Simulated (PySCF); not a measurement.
## Excited-state calculation, with input and output: C₄H₆ClNSi

System: C₄H₆ClNSi.
Method: TDDFT wB97X/ANO-RCC-VDZP, vertical, gas phase, core orbitals frozen in the response (PySCF 2.14.0).

The geometry comes from this level: GFN2-xTB. It belongs to a series of runs on one base structure; here: wB97X/ANO-RCC-VDZP; 12 states; level_shift 0.2.

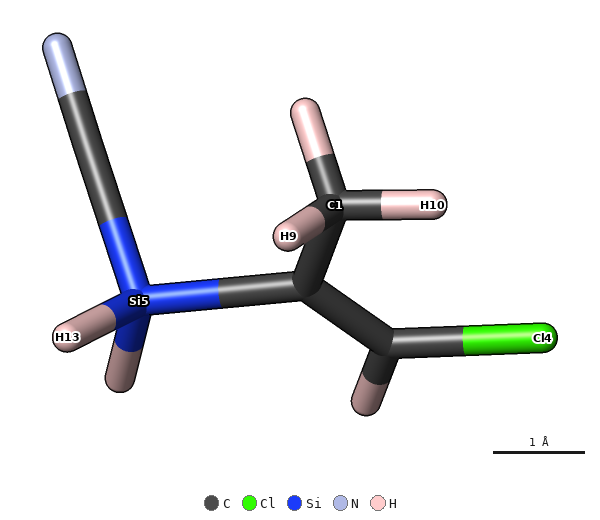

*The input geometry (stick view, seen at a tilt; atoms are numbered from 1 in the order of the input).*

Bond lengths as drawn: C–C 1.33 to 1.50 Å, C–Cl 1.73 Å, C–H 1.08 to 1.09 Å, C–N 1.15 Å, C–Si 1.87 to 1.89 Å and H–Si 1.46 to 1.47 Å.

### Summary

- outcome: converged
- total energy: −959.970459 hartree
- HOMO: −10.01 eV
- LUMO: 1.26 eV
- dipole moment: 3.21 D
- mean polarisability: 80.66 a.u.
- lowest singlet excitation: 6.69 eV
- hardware: 1 CPU thread, shared host
- wall time: 35 s
- peak memory: 0.71 GiB

### Remarks

Settings chosen away from the usual ones: wB97X/ANO-RCC-VDZP; 12 states; level_shift 0.2.

### Input
```
{"job": {"kind": "uv", "xc": "wB97X", "basis": "ANO-RCC-VDZP", "nstates": 12, "ntriplets": 2, "tda": false, "scf": {"level_shift": 0.2}}, "charge": 0, "multiplicity": 1}
C      0.962875     0.967048     0.717174
C      0.490381    -0.255650    -0.005231
C      1.284967    -1.019012    -0.744272
Cl     2.972896    -0.738712    -0.984126
Si    -1.339816    -0.691381     0.164459
C     -2.264945     0.764370    -0.560816
N     -2.819137     1.663579    -1.003848
H      0.435557     1.843468     0.341251
H      0.745965     0.883769     1.781510
H      2.031468     1.116476     0.586018
H      0.939353    -1.895490    -1.269429
H     -1.705574    -1.873121    -0.613481
H     -1.738380    -0.764856     1.573065
```

The first line tells a small driver script what to run in PySCF; the rest is the geometry in Å.

Run as:
```bash
OMP_NUM_THREADS=1 python <driver script> task.json out
```

### The program's output
```
final grid: 111728 points
cycle   1  E = -959.8331507386  dE =  9.775e-01  |g| = 6.497e-01  |ddm| = 4.949e+00
cycle   2  E = -959.9002776506  dE = -6.713e-02  |g| = 5.790e-01  |ddm| = 1.065e+00
cycle   3  E = -959.9664354086  dE = -6.616e-02  |g| = 1.081e-01  |ddm| = 3.209e-01
cycle   4  E = -959.9698869452  dE = -3.452e-03  |g| = 3.752e-02  |ddm| = 1.257e-01
cycle   5  E = -959.9703816275  dE = -4.947e-04  |g| = 1.009e-02  |ddm| = 5.809e-02
cycle   6  E = -959.9704444282  dE = -6.280e-05  |g| = 3.919e-03  |ddm| = 2.289e-02
cycle   7  E = -959.9704560330  dE = -1.160e-05  |g| = 1.639e-03  |ddm| = 1.040e-02
cycle   8  E = -959.9704582536  dE = -2.221e-06  |g| = 6.276e-04  |ddm| = 4.877e-03
cycle   9  E = -959.9704586548  dE = -4.012e-07  |g| = 2.340e-04  |ddm| = 2.134e-03
cycle  10  E = -959.9704587179  dE = -6.311e-08  |g| = 8.719e-05  |ddm| = 8.690e-04
cycle  11  E = -959.9704587276  dE = -9.719e-09  |g| = 3.599e-05  |ddm| = 3.503e-04
cycle  12  E = -959.9704587293  dE = -1.703e-09  |g| = 1.358e-05  |ddm| = 1.514e-04
cycle  13  E = -959.9704587296  dE = -2.365e-10  |g| = 4.808e-06  |ddm| = 5.586e-05
level shift removed, Fock matrix diagonalised once more
converged SCF energy = -959.9704587296

Static polarisability (au): isotropic 80.658, principal 62.409 71.160 108.406

Singlet excitations
state   eV       nm        f      main configurations
  1   6.6867    185.4   0.45635   H->L 0.82, H->L+1 0.11
  2   6.9794    177.6   0.00863   H->L+1 0.36, H->L+4 0.20, H->L+3 0.09
  3   7.1988    172.2   0.00165   H->L+1 0.35, H->L+2 0.17, H->L+4 0.16
  4   7.2222    171.7   0.00007   H-3->L 0.20, H-3->L+1 0.15, H-2->L+2 0.13
  5   7.3864    167.9   0.00488   H-2->L 0.47, H-1->L 0.21
  6   7.5118    165.1   0.00150   H-1->L 0.49, H-2->L 0.19, H-1->L+1 0.14
  7   7.5929    163.3   0.00635   H-2->L+2 0.19, H-3->L 0.17, H-4->L+2 0.12
  8   7.6836    161.4   0.00632   H-3->L+2 0.23, H-2->L+1 0.17, H-4->L 0.17
  9   7.9124    156.7   0.00143   H->L+2 0.45, H->L+3 0.30
 10   8.2602    150.1   0.01286   H->L+3 0.42, H->L+4 0.17, H->L+2 0.14
 11   8.3382    148.7   0.00131   H-1->L+4 0.37, H-1->L+7 0.19, H-1->L+6 0.09
 12   8.5424    145.1   0.00421   H-5->L 0.26, H-5->L+1 0.14, H-5->L+3 0.09

Triplet excitations (Tamm-Dancoff, eV): 4.1647 6.0590
```

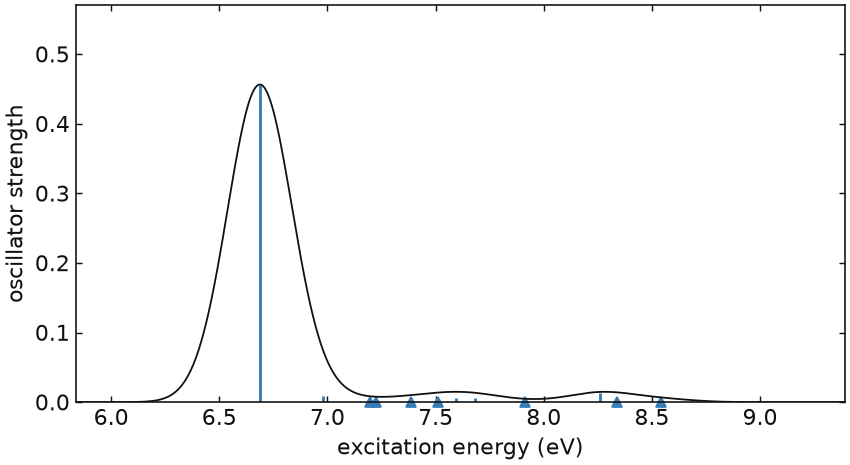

*Computed excitations as sticks (degenerate states added up, dark ones marked on the axis), with a Gaussian envelope of 0.35 eV full width at half maximum, scaled to the tallest.*

Of the 12 states the lowest lies at 6.69 eV (f = 0.456); the strongest line is at 6.69 eV, or 185 nm (f = 0.456).

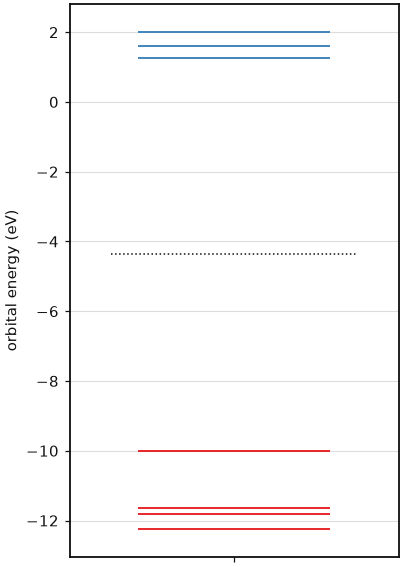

*Orbital energies near the frontier; the dotted line parts filled from empty levels, and levels within 0.02 eV of each other stand side by side.*

Highest filled −10.01 eV, lowest empty 1.26 eV, 11.27 eV apart.

Hardware: one thread of Arm Neoverse V1. The machine was shared with other jobs.
